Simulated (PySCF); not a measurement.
NMR shielding calculation of C2F6O3S

C2F6O3S, computed with GIAO mPW1PW91/pcSseg-1 NMR shielding, non-relativistic, IEF-PCM chloroform (PySCF 2.14.0).

The geometry comes from this level: GFN2-xTB. Figures and captions count atoms from 1; the log counts them from 0 in places.

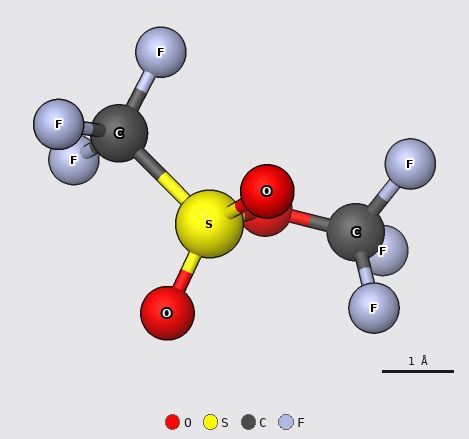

Figure 1. The input geometry (ball-and-stick view, seen at a tilt).

Input:
```
{"job": {"xc": "mPW1PW91", "basis": "pcSseg-1", "solvent": "chloroform", "kind": "nmr", "pop": true}, "charge": 0, "multiplicity": 1}
O      0.315710    -0.774976    -1.733150
S      0.362896    -0.794004    -0.325641
O      0.205194    -1.985540     0.406834
O     -0.672451     0.373675     0.269427
C     -1.863393     0.473052    -0.317794
F     -2.735852     1.043023     0.498411
F     -2.354652    -0.718581    -0.658899
F     -1.824494     1.205641    -1.424567
C      1.875227     0.132510     0.293860
F      2.969590    -0.537661    -0.028152
F      1.809256     0.256278     1.604150
F      1.914167     1.325897    -0.265589
```

The first line tells a small driver script what to run in PySCF; the rest is the geometry in Å.

Machine: 1 CPU thread, shared host.

Launched with:
```bash
OMP_NUM_THREADS=1 python <driver script> task.json out
```

The program's output:
```
coarse grid: 13576 points
cycle   1  E = -1298.0749298718  dE =  3.400e+00  |g| = 1.775e+00  |ddm| = 3.539e+00
cycle   2  E = -1296.8739050323  dE =  1.201e+00  |g| = 3.219e+00  |ddm| = 2.924e+00
cycle   3  E = -1298.5968554601  dE = -1.723e+00  |g| = 3.694e-01  |ddm| = 2.112e+00
cycle   4  E = -1298.6164386800  dE = -1.958e-02  |g| = 1.593e-01  |ddm| = 2.989e-01
cycle   5  E = -1298.6204341061  dE = -3.995e-03  |g| = 2.954e-02  |ddm| = 9.432e-02
cycle   6  E = -1298.6205779507  dE = -1.438e-04  |g| = 1.101e-02  |ddm| = 2.332e-02
cycle   7  E = -1298.6205968535  dE = -1.890e-05  |g| = 2.294e-03  |ddm| = 6.245e-03
cycle   8  E = -1298.6205975306  dE = -6.771e-07  |g| = 1.045e-03  |ddm| = 1.919e-03
final grid: 137416 points
cycle   9  E = -1298.7583948346  dE = -5.155e-05  |g| = 7.204e-03  |ddm| = 1.901e-02
cycle  10  E = -1298.7583867841  dE =  8.050e-06  |g| = 9.929e-03  |ddm| = 1.012e-02
cycle  11  E = -1298.7584030294  dE = -1.625e-05  |g| = 1.436e-03  |ddm| = 6.205e-03
cycle  12  E = -1298.7584033672  dE = -3.378e-07  |g| = 3.955e-04  |ddm| = 1.190e-03
cycle  13  E = -1298.7584033908  dE = -2.365e-08  |g| = 1.482e-04  |ddm| = 3.041e-04
cycle  14  E = -1298.7584033944  dE = -3.634e-09  |g| = 3.857e-05  |ddm| = 1.123e-04
cycle  15  E = -1298.7584033947  dE = -2.310e-10  |g| = 1.035e-05  |ddm| = 2.488e-05
```

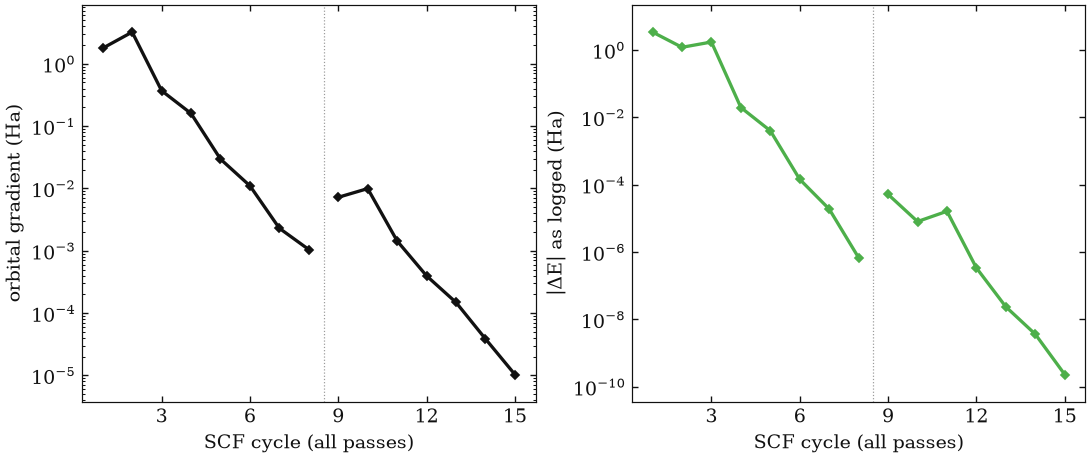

Figure 2. Convergence of the self-consistent field: orbital gradient and size of the energy change against the SCF cycle. The dotted line marks the change from a coarse to the final integration grid. The first 8 cycles use a coarse grid, the final grid takes over at cycle 9, and the field converges after 15 cycles in all.

```
converged SCF energy = -1298.7584033947

GIAO shielding tensors (ppm)
atom      isotropic    diamagn.    paramagn.     s11        s22        s33       span
  0 O      108.423     398.018    -289.596     49.880    124.237    151.151    101.271
  1 S      199.071    1052.253    -853.181     32.811    111.186    453.216    420.405
  2 O       96.804     396.892    -300.088     38.417    122.492    129.504     91.087
  3 O       82.704     408.864    -326.160      0.822     53.038    194.252    193.430
  4 C       58.345     236.333    -177.988     53.294     56.699     65.042     11.748
  5 F      238.035     468.552    -230.517    179.824    188.421    345.861    166.038
  6 F      234.210     472.465    -238.255    175.555    185.326    341.750    166.195
  7 F      236.156     471.345    -235.189    175.963    194.734    337.770    161.807
  8 C       56.501     246.749    -190.249     46.504     60.414     62.585     16.081
  9 F      255.383     467.787    -212.404    198.718    223.785    343.647    144.929
 10 F      250.946     472.565    -221.619    197.759    219.348    335.733    137.974
 11 F      251.052     473.074    -222.022    197.400    218.978    336.777    139.376
```

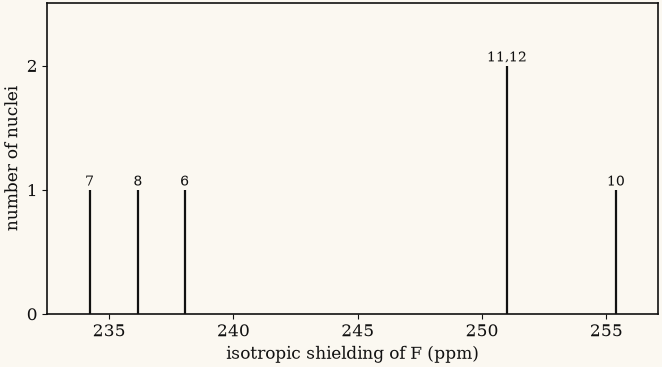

Figure 3. Isotropic shieldings of the fluorine nuclei in this fixed geometry, labelled by atom number; shielding grows to the right, so chemical shift grows to the left. The least shielded is F7 (234.2 ppm), the most shielded F10 (255.4 ppm).

Summary:

```csv
quantity,value
outcome,converged
total energy,−1298.758403 hartree
HOMO,−10.53 eV
LUMO,−0.64 eV
dipole moment,1.96 D
"isotropic shielding, O",82.7 to 108.4 ppm
"isotropic shielding, S",199.1 ppm
"isotropic shielding, C",56.5 to 58.3 ppm
"isotropic shielding, F",234.2 to 255.4 ppm
wall time,42 s
peak memory,1 GiB
```

Hardware used: one thread of Intel Xeon Platinum 8375C. The machine was shared with other jobs.
